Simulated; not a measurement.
Geometry relaxation, with input and output: CH8GeSi

CH8GeSi, computed with RKS B3LYP-D4/def2-SVP.

The input holds or restrains some coordinates. It belongs to a series of runs on one base structure; here: pulled along the bonds that form and break, towards end B. Figures and captions count atoms from 1; the log counts them from 0 in places.

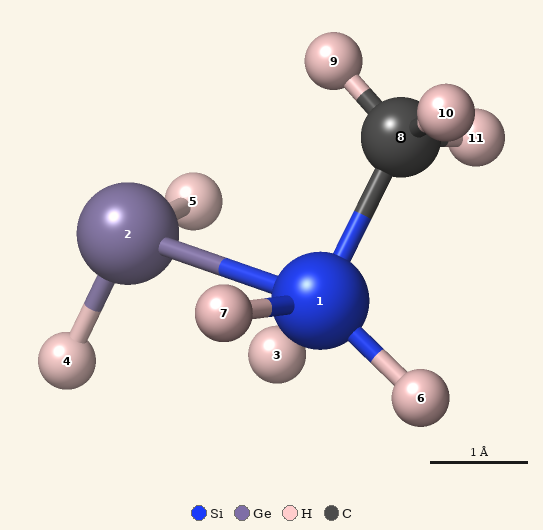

**Figure 1.** The structure as given in the input (ball-and-stick view, seen at a tilt; atoms are numbered from 1 in the order of the input). Sticks mark near contacts. Bond lengths as drawn: C–H 1.09 Å, C–Si 1.89 Å, Ge–H 1.59 Å, Ge–Si 2.70 Å and H–Si 1.47 Å.

The input
```yaml
crystal:
  periodic: [false, false, false]
  atoms:
    - { symbol: Si, position_ang: [-0.3687, 0.4832, 0.7905] }
    - { symbol: Ge, position_ang: [1.3714, 0.7924, -1.2556] }
    - { symbol: H, position_ang: [-0.5618, 1.1642, -0.9381] }
    - { symbol: H, position_ang: [1.1859, 2.2451, -1.8715] }
    - { symbol: H, position_ang: [0.6817, 0.1569, -2.54] }
    - { symbol: H, position_ang: [-1.6908, 0.8817, 1.302] }
    - { symbol: H, position_ang: [0.6322, 1.0868, 1.6741] }
    - { symbol: C, position_ang: [-0.3142, -1.4082, 0.722] }
    - { symbol: H, position_ang: [0.6149, -1.7763, 0.2963] }
    - { symbol: H, position_ang: [-0.4231, -1.8411, 1.7117] }
    - { symbol: H, position_ang: [-1.1275, -1.7847, 0.1085] }
basis:
  gaussian: { orbitals: def2-SVP }
hamiltonian:
  xc: b3lyp
  dispersion: d4
relax:
  f_tol: 0.15
  max_steps: 25
  restrain:
    - { distance: [0, 2], at: 1.42, k: 30.0 }
    - { distance: [0, 1], at: 3.61, k: 30.0 }
    - { distance: [1, 2], at: 2.81, k: 30.0 }
```

Launch command:
```bash
dft run input.yaml --threads 2 --pin off --max-ram 3072MiB --backend cpu --events-out ev --progress --plain --runs-dir out
```

Log
```
The last accepted step is kept in [file] (removed where the run ends without a failure and the disk answers)
Engine: dft, aarch64-unknown-linux-gnu
Functional definition: B3LYP
  parameter a0 = 0.2
  parameter ax = 0.72
  parameter ac = 0.81
  exchange = (1 - a0 - ax)*slater_x + ax*b88_x + a0*exact_x
  correlation = (1 - ac)*vwn_rpa_c + ac*lyp_c
1117 factors; integrals over basis functions are off by at most 4.1e-4 eV
mean field evaluation 1: about -65548.1629 eV, gradient 4.5e1 eV
mean field evaluation 2: about -65545.6160 eV, gradient 5.2e1 eV
mean field evaluation 4: about -65553.0860 eV, gradient 1.1e0 eV
mean field evaluation 8: about -65553.0944 eV, gradient 1.7e-2 eV
mean field -65553.09444614 eV, -2409.0317874122 hartree, gradient 6.3e-5 eV, S^2 0.000000; 0 other end points of the search recorded, 0 dependent functions left out
the calculation of the forces begins
reference -65553.09472004 eV, -2409.0317974778 hartree; 30, 30 occupied and 74, 74 virtual orbitals, 1117 factors
relax step   1: F+E_penalty+E_count = -65553.45646871 eV  Δ(F+E_penalty+E_count) = +0.000e0 eV  max|allowed force component| = 1.450e0 eV/Å  E_restraint = 25.31588695 eV  max|allowed force component, restraints' pulls added| = 4.073e1 eV/Å  Δτ_max = 0.0000 Å  (23 SCF iters, accepted)
  distance Si 0 - H 2 = 1.8679 Å
  distance Si 0 - Ge 1 = 2.7037 Å
  distance Ge 1 - H 2 = 1.9941 Å
these checks for a lower state are left out or cut short: starts, cluster_reference, orbital_swaps, neighbouring_geometries, increment
1117 factors; integrals over basis functions are off by at most 4.0e-4 eV
mean field evaluation 16: about -65552.7658 eV, gradient 9.3e0 eV
mean field -65553.01739797 eV, -2409.0289559442 hartree, gradient 6.7e-6 eV, S^2 0.000000; 0 other end points of the search recorded, 0 dependent functions left out
the calculation of the forces begins
reference -65553.01767307 eV, -2409.0289660539 hartree; 30, 30 occupied and 74, 74 virtual orbitals, 1117 factors
relax step   2: F+E_penalty+E_count = -65553.39325388 eV  Δ(F+E_penalty+E_count) = +6.321e-2 eV  max|allowed force component| = 1.796e0 eV/Å  E_restraint = 12.93296903 eV  max|allowed force component, restraints' pulls added| = 2.797e1 eV/Å  Δτ_max = 0.1992 Å  (27 SCF iters, accepted)
  distance Si 0 - H 2 = 1.7978 Å
  distance Si 0 - Ge 1 = 2.9521 Å
  distance Ge 1 - H 2 = 2.2746 Å
these checks for a lower state are left out or cut short: starts, cluster_reference, orbital_swaps, neighbouring_geometries, increment
1117 factors; integrals over basis functions are off by at most 4.0e-4 eV
mean field -65552.97691998 eV, -2409.0274684056 hartree, gradient 1.1e-5 eV, S^2 0.000000; 0 other end points of the search recorded, 0 dependent functions left out
the calculation of the forces begins
reference -65552.97719608 eV, -2409.0274785522 hartree; 30, 30 occupied and 74, 74 virtual orbitals, 1117 factors
relax step   3: F+E_penalty+E_count = -65553.33506203 eV  Δ(F+E_penalty+E_count) = +5.819e-2 eV  max|allowed force component| = 2.840e0 eV/Å  E_restraint = 4.74946855 eV  max|allowed force component, restraints' pulls added| = 1.581e1 eV/Å  Δτ_max = 0.1949 Å  (27 SCF iters, accepted)
  distance Si 0 - H 2 = 1.6776 Å
  distance Si 0 - Ge 1 = 3.1920 Å
  distance Ge 1 - H 2 = 2.5351 Å
these checks for a lower state are left out or cut short: starts, cluster_reference, orbital_swaps, neighbouring_geometries, increment
1117 factors; integrals over basis functions are off by at most 5.7e-4 eV
mean field evaluation 32: about -65553.0912 eV, gradient 3.0e-1 eV
mean field -65553.09278517 eV, -2409.0317263729 hartree, gradient 1.3e-5 eV, S^2 0.000000; 0 other end points of the search recorded, 0 dependent functions left out
the calculation of the forces begins
reference -65553.09306310 eV, -2409.0317365865 hartree; 30, 30 occupied and 74, 74 virtual orbitals, 1117 factors
relax step   4: F+E_penalty+E_count = -65553.43734054 eV  Δ(F+E_penalty+E_count) = -1.023e-1 eV  max|allowed force component| = 2.847e0 eV/Å  E_restraint = 0.74040136 eV  max|allowed force component, restraints' pulls added| = 4.640e0 eV/Å  Δτ_max = 0.1948 Å  (27 SCF iters, accepted)
  distance Si 0 - H 2 = 1.5251 Å
  distance Si 0 - Ge 1 = 3.4198 Å
  distance Ge 1 - H 2 = 2.7637 Å
these checks for a lower state are left out or cut short: starts, cluster_reference, orbital_swaps, neighbouring_geometries, increment
1117 factors; integrals over basis functions are off by at most 7.1e-4 eV
mean field -65553.34543345 eV, -2409.0410110257 hartree, gradient 1.5e-5 eV, S^2 0.000000; 0 other end points of the search recorded, 0 dependent functions left out
the calculation of the forces begins
reference -65553.34571630 eV, -2409.0410214204 hartree; 30, 30 occupied and 74, 74 virtual orbitals, 1117 factors
relax step   5: F+E_penalty+E_count = -65553.67506797 eV  Δ(F+E_penalty+E_count) = -2.377e-1 eV  max|allowed force component| = 9.581e-1 eV/Å  E_restraint = 0.01905286 eV  max|allowed force component, restraints' pulls added| = 8.688e-1 eV/Å  Δτ_max = 0.1909 Å  (27 SCF iters, accepted)
  distance Si 0 - H 2 = 1.4498 Å
  distance Si 0 - Ge 1 = 3.6163 Å
  distance Ge 1 - H 2 = 2.8286 Å
these checks for a lower state are left out or cut short: starts, cluster_reference, orbital_swaps, neighbouring_geometries, increment
1117 factors; integrals over basis functions are off by at most 7.0e-4 eV
mean field -65553.39974032 eV, -2409.0430067666 hartree, gradient 1.8e-5 eV, S^2 0.000000; 0 other end points of the search recorded, 0 dependent functions left out
the calculation of the forces begins
reference -65553.40002765 eV, -2409.0430173256 hartree; 30, 30 occupied and 74, 74 virtual orbitals, 1117 factors
relax step   6: F+E_penalty+E_count = -65553.72583722 eV  Δ(F+E_penalty+E_count) = -5.077e-2 eV  max|allowed force component| = 1.098e0 eV/Å  E_restraint = 0.01526732 eV  max|allowed force component, restraints' pulls added| = 2.766e-1 eV/Å  Δτ_max = 0.2000 Å  (27 SCF iters, accepted)
  distance Si 0 - H 2 = 1.4506 Å
  distance Si 0 - Ge 1 = 3.6095 Å
  distance Ge 1 - H 2 = 2.8011 Å
these checks for a lower state are left out or cut short: starts, cluster_reference, orbital_swaps, neighbouring_geometries, increment
1117 factors; integrals over basis functions are off by at most 7.0e-4 eV
mean field -65553.40716559 eV, -2409.0432796401 hartree, gradient 8.2e-5 eV, S^2 0.000000; 0 other end points of the search recorded, 0 dependent functions left out
the calculation of the forces begins
reference -65553.40745473 eV, -2409.0432902660 hartree; 30, 30 occupied and 74, 74 virtual orbitals, 1117 factors
relax step   7: F+E_penalty+E_count = -65553.73243620 eV  Δ(F+E_penalty+E_count) = -6.599e-3 eV  max|allowed force component| = 9.977e-1 eV/Å  E_restraint = 0.01656647 eV  max|allowed force component, restraints' pulls added| = 6.587e-2 eV/Å  Δτ_max = 0.0958 Å  (23 SCF iters, accepted)
  distance Si 0 - H 2 = 1.4521 Å
  distance Si 0 - Ge 1 = 3.6112 Å
  distance Ge 1 - H 2 = 2.8015 Å
1117 factors; integrals over basis functions are off by at most 7.0e-4 eV
mean field evaluation 64: about -65553.4072 eV, gradient 6.0e-2 eV
```

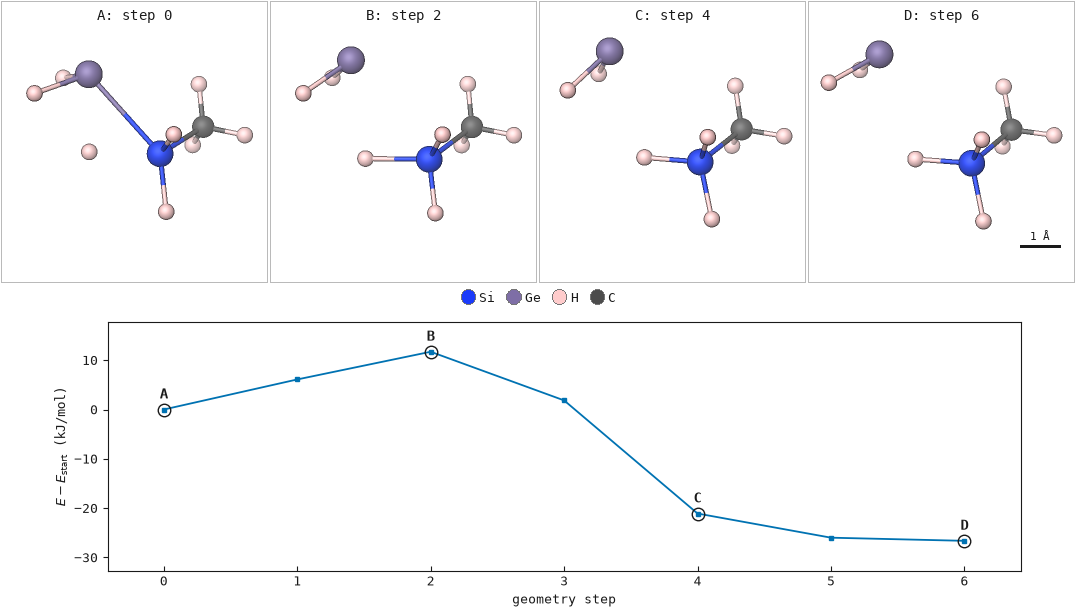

**Figure 2.** Frames of the restrained relaxation (ball-and-stick view, seen at a tilt) above the curves, on which the letters mark them (the first geometry is step 0 here and step 1 in the log).

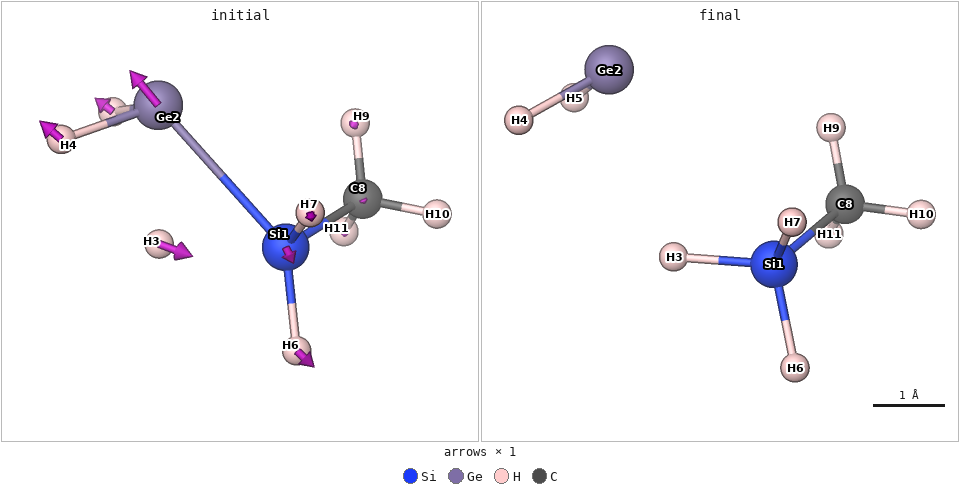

**Figure 3.** Before (left) and after (right) the restrained relaxation, at one scale (ball-and-stick view, seen at a tilt). The pink arrows give the displacements, at true length. The atom that moves furthest after the best rigid fit is Ge2 (0.65 Å). By element the largest moves are Ge 0.65 Å, H 0.56 Å, Si 0.27 Å, C 0.08 Å. Among the contacts that change: Si1–Ge2 2.704 → 3.611 Å, Si1–H3 1.868 → 1.452 Å, Si1–H6 1.473 → 1.494 Å, C8–H10 1.086 → 1.101 Å. New bonds form: Si1–H3 (1.87 → 1.45 Å). Among the angles that change: H6–Si1–C8 108.0° → 111.5°, H7–Si1–C8 114.4° → 111.8°. Over 6 geometry steps the energy falls by 26.6 kJ/mol. Largest force component: 1.4 eV/Å at the start, 1 eV/Å at the end. (Atoms are counted from 1 in the order of the input.)

```
mean field -65553.40716559 eV, -2409.0432796401 hartree, gradient 8.2e-5 eV, S^2 0.000000; 1 other end points of the search recorded, 0 dependent functions left out
the calculation of the forces begins
reference -65553.40745473 eV, -2409.0432902660 hartree; 30, 30 occupied and 74, 74 virtual orbitals, 1117 factors
Total energy: -65553.73272535 eV, -2409.0552437406 hartree
Atom 0 at    -0.613419     0.456309     0.915206 Å, force     0.024481    -0.411899     0.832350 eV/Å
Atom 1 at     1.821114     0.850256    -1.722669 Å, force    -0.231366     0.032280     0.075133 eV/Å
Atom 2 at    -0.638746     1.070880    -0.400199 Å, force     0.193462     0.419530    -0.997683 eV/Å
Atom 3 at     1.433696     2.329998    -2.201686 Å, force     0.016325    -0.020009     0.002259 eV/Å
Atom 4 at     0.853621     0.204594    -2.828396 Å, force     0.018008     0.009263     0.012168 eV/Å
Atom 5 at    -1.919779     0.799044     1.553093 Å, force     0.005929    -0.020317     0.003673 eV/Å
Atom 6 at     0.484452     1.083486     1.707132 Å, force    -0.015730    -0.023049     0.001503 eV/Å
Atom 7 at    -0.388722    -1.407935     0.763146 Å, force     0.001627     0.007355     0.052888 eV/Å
Atom 8 at     0.585570    -1.661990     0.315652 Å, force    -0.008976     0.037597     0.009409 eV/Å
Atom 9 at    -0.438563    -1.872041     1.760602 Å, force     0.006144    -0.047837     0.001199 eV/Å
Atom 10 at    -1.179224    -1.852600     0.138019 Å, force    -0.009903     0.017085     0.007103 eV/Å
Dipole moment:    -0.037200    -0.187298     0.106361 e Å
```

Trajectory as extended XYZ (Å, eV, eV/Å), 7 frames, from step=1 to step=7
```
11
Properties=species:S:1:pos:R:3:forces:R:3 step=1 energy=-65553.45647
Si   -0.3687    0.4832    0.7905    0.0876  -0.4133  -1.3692
Ge    1.3714    0.7924   -1.2556   -0.4956   0.3491  -0.4804
H    -0.5618    1.1642   -0.9381    0.5671  -0.5599   1.4500
H     1.1859    2.2451   -1.8715    0.1278   0.1210   0.2003
H     0.6817    0.1569   -2.5400   -0.0146  -0.2416   0.0927
H    -1.6908    0.8817    1.3020   -0.4147   0.2699  -0.1215
H     0.6322    1.0868    1.6741    0.2087   0.2678   0.2004
C    -0.3142   -1.4082    0.7220    0.0532   0.5302  -0.0981
H     0.6149   -1.7763    0.2963    0.4208  -0.0879  -0.1511
H    -0.4231   -1.8411    1.7117   -0.1031  -0.1112   0.5905
H    -1.1275   -1.7847    0.1085   -0.4374  -0.1241  -0.3139
11
Properties=species:S:1:pos:R:3:forces:R:3 step=2 energy=-65553.39325
Si   -0.4387    0.4902    0.8084    1.4055  -0.4689  -1.7957
Ge    1.5395    0.7892   -1.3625   -0.6914   0.1789   0.0080
H    -0.6463    1.1538   -0.8496    0.9750  -0.6988   1.6210
H     1.1875    2.2472   -1.8716    0.1402   0.2217  -0.0534
H     0.6821    0.1550   -2.5411    0.0297  -0.1641  -0.1317
H    -1.7019    0.8856    1.3047   -1.4799   0.4759   0.5501
H     0.6294    1.0868    1.6726   -0.1735   0.0911  -0.2357
C    -0.3153   -1.4051    0.7219   -0.1164   0.5328  -0.0370
H     0.6168   -1.7758    0.2956    0.3374   0.0739  -0.1224
H    -0.4236   -1.8415    1.7143   -0.0687  -0.0918   0.4563
H    -1.1295   -1.7855    0.1071   -0.3578  -0.1508  -0.2594
11
Properties=species:S:1:pos:R:3:forces:R:3 step=3 energy=-65553.33506
Si   -0.5116    0.5021    0.8094    2.8400  -0.6730  -1.9800
Ge    1.6980    0.7908   -1.4760   -0.6798   0.1252  -0.0008
H    -0.7031    1.1275   -0.7354    0.9467  -0.6490   1.5117
H     1.1891    2.2497   -1.8741    0.1731   0.1014  -0.0869
H     0.6831    0.1543   -2.5438    0.1597  -0.0573  -0.0691
H    -1.7239    0.8916    1.3148   -2.4672   0.6809   1.2012
H     0.6236    1.0859    1.6659   -0.5916  -0.0526  -0.5965
C    -0.3178   -1.3998    0.7217   -0.3021   0.5154   0.0066
H     0.6187   -1.7734    0.2950    0.2256   0.2321  -0.0858
H    -0.4241   -1.8417    1.7171   -0.0395  -0.0328   0.2976
H    -1.1320   -1.7871    0.1053   -0.2650  -0.1901  -0.1980
11
Properties=species:S:1:pos:R:3:forces:R:3 step=4 energy=-65553.43734
Si   -0.5670    0.5094    0.8028    2.8471  -0.9268  -0.6888
Ge    1.8410    0.8024   -1.6078   -0.6632   0.1258  -0.1020
H    -0.7176    1.0842   -0.6018    0.6590  -0.1209   0.2529
H     1.1937    2.2520   -1.8780    0.2176  -0.0456  -0.0472
H     0.6887    0.1540   -2.5465    0.2846   0.0147   0.0406
H    -1.7765    0.9037    1.3450   -2.1059   0.4899   1.2260
H     0.6053    1.0839    1.6475   -0.7484  -0.0886  -0.6903
C    -0.3253   -1.3930    0.7215   -0.3668   0.3728   0.0341
H     0.6196   -1.7642    0.2948    0.0699   0.3506  -0.0332
H    -0.4254   -1.8404    1.7205   -0.0267   0.0302   0.1311
H    -1.1365   -1.7919    0.1020   -0.1671  -0.2021  -0.1230
11
Properties=species:S:1:pos:R:3:forces:R:3 step=5 energy=-65553.67507
Si   -0.5881    0.4781    0.8510    0.2448  -0.6904   0.6042
Ge    1.8971    0.8512   -1.7495   -0.2426  -0.0255   0.1677
H    -0.6234    1.0491   -0.4811    0.1264   0.3599  -0.9581
H     1.2834    2.3205   -1.9591   -0.0039  -0.1151  -0.1493
H     0.7659    0.1277   -2.6409    0.0826   0.1881  -0.0246
H    -1.8578    0.8471    1.5082   -0.2462   0.0510   0.1419
H     0.5350    1.1280    1.5787    0.0703  -0.0337   0.1080
C    -0.3821   -1.4069    0.7385    0.0755   0.1633   0.0550
H     0.5980   -1.6908    0.3122   -0.1198   0.0970   0.0414
H    -0.4590   -1.8599    1.7399    0.0013  -0.0254  -0.0121
H    -1.1691   -1.8442    0.1020    0.0116   0.0309   0.0260
11
Properties=species:S:1:pos:R:3:forces:R:3 step=6 energy=-65553.72584
Si   -0.6035    0.4650    0.8896    0.0370  -0.4600   1.0980
Ge    1.8480    0.8477   -1.7318   -0.2110   0.0340   0.1383
H    -0.6192    1.0770   -0.4256    0.1787   0.3891  -0.9945
H     1.3588    2.3136   -2.1443    0.0305   0.0227  -0.0247
H     0.8594    0.1872   -2.8022   -0.0148  -0.0228  -0.0406
H    -1.8988    0.8025    1.5503   -0.0337   0.0332  -0.0583
H     0.4921    1.0830    1.6950   -0.0058  -0.0087  -0.0510
C    -0.3911   -1.4025    0.7648   -0.0079   0.0086  -0.0662
H     0.5816   -1.6565    0.3175    0.0408  -0.0163  -0.0106
H    -0.4476   -1.8797    1.7559    0.0006   0.0373   0.0111
H    -1.1796   -1.8372    0.1307   -0.0145  -0.0170  -0.0015
11
Properties=species:S:1:pos:R:3:forces:R:3 step=7 energy=-65553.73244
Si   -0.6134    0.4563    0.9152    0.0245  -0.4119   0.8324
Ge    1.8211    0.8503   -1.7227   -0.2314   0.0323   0.0751
H    -0.6387    1.0709   -0.4002    0.1935   0.4195  -0.9977
H     1.4337    2.3300   -2.2017    0.0163  -0.0200   0.0023
H     0.8536    0.2046   -2.8284    0.0180   0.0093   0.0122
H    -1.9198    0.7990    1.5531    0.0059  -0.0203   0.0037
H     0.4845    1.0835    1.7071   -0.0157  -0.0230   0.0015
C    -0.3887   -1.4079    0.7631    0.0016   0.0074   0.0529
H     0.5856   -1.6620    0.3157   -0.0090   0.0376   0.0094
H    -0.4386   -1.8720    1.7606    0.0061  -0.0478   0.0012
H    -1.1792   -1.8526    0.1380   -0.0099   0.0171   0.0071
```

Summary

```csv
quantity,value
outcome,converged under the restraints of the input
total energy,−65553.7327 eV
mean-field energy,−65553.4075 eV
"largest force (length of the vector) at the end, held atoms and coordinates included",1.099 eV/Å
hardware,"2 threads of Arm Neoverse N1, 16 GiB of memory available, shared host"
wall time,34 s (CPU time 66 s)
peak memory,0.24 GiB
```
